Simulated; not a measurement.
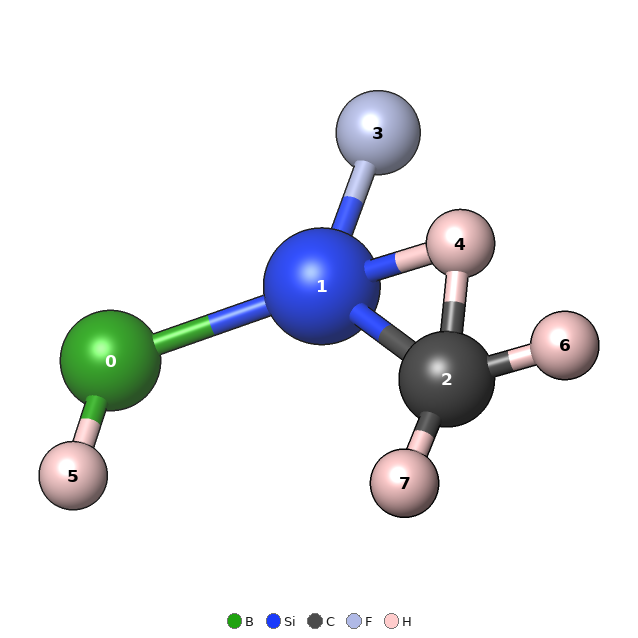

The picture shows the input geometry. Atoms are numbered from 0, in the order of the input.

Input:

```yaml
crystal:
  periodic: [false, false, false]
  atoms:
    - {symbol: B, position_ang: [-0.782211, 1.369703, -0.516373]}
    - {symbol: Si, position_ang: [-0.065153, -0.450350, -0.430753]}
    - {symbol: C, position_ang: [0.854112, -1.017165, 0.892133]}
    - {symbol: F, position_ang: [-0.359414, -1.434615, -1.652898]}
    - {symbol: H, position_ang: [0.823594, -1.538678, -0.225643]}
    - {symbol: H, position_ang: [-0.537814, 2.071545, 0.417407]}
    - {symbol: H, position_ang: [1.282241, -2.004961, 1.012450]}
    - {symbol: H, position_ang: [1.035183, -0.320925, 1.705068]}
basis:
  gaussian: {orbitals: def2-SVP}
hamiltonian: {xc: pbe, dispersion: d4}
relax: {f_tol: 0.03, max_steps: 250}
```

Command:

```sh
dft run in.yaml --threads 2 --pin off --events-out ev --progress --plain --max-ram 4352MiB
```

Result (its end):

```
mean field -12355.90383090 eV, -454.0710906531 hartree, gradient 1.2e-5 eV, S^2 0.000000; 2 other end points of the search recorded, 0 dependent functions left out
the calculation of the forces begins
reference -12355.90386481 eV, -454.0710918992 hartree; 19, 19 occupied and 61, 61 virtual orbitals, 888 factors
Total energy: -12356.05379203 eV, -454.0766016229 hartree
Atom 0 at    -0.913044     1.281868    -0.027946 Å, force     0.006727    -0.021938    -0.001145 eV/Å
Atom 1 at     0.060211    -0.238581    -0.560626 Å, force     0.012191    -0.000912     0.016329 eV/Å
Atom 2 at     1.051986    -1.244809     0.677592 Å, force    -0.011247    -0.003309    -0.005724 eV/Å
Atom 3 at    -0.643647    -1.250650    -1.656963 Å, force    -0.015457     0.008498    -0.012768 eV/Å
Atom 4 at     1.908476    -1.744642     0.182036 Å, force     0.004021     0.002253     0.007020 eV/Å
Atom 5 at    -1.073029     2.476986    -0.033770 Å, force    -0.002764     0.012135    -0.003991 eV/Å
Atom 6 at     0.412385    -2.020958     1.145049 Å, force     0.007097    -0.003994     0.003117 eV/Å
Atom 7 at     1.447199    -0.584660     1.476020 Å, force    -0.000566     0.007267    -0.002838 eV/Å
Dipole moment:     0.287140     0.025623     0.229232 e Å
```

The run behind this (8 atoms in its input) took 17 s on 2 threads of Arm Neoverse V2. The host was shared, so the time is rough. The program was a development build.
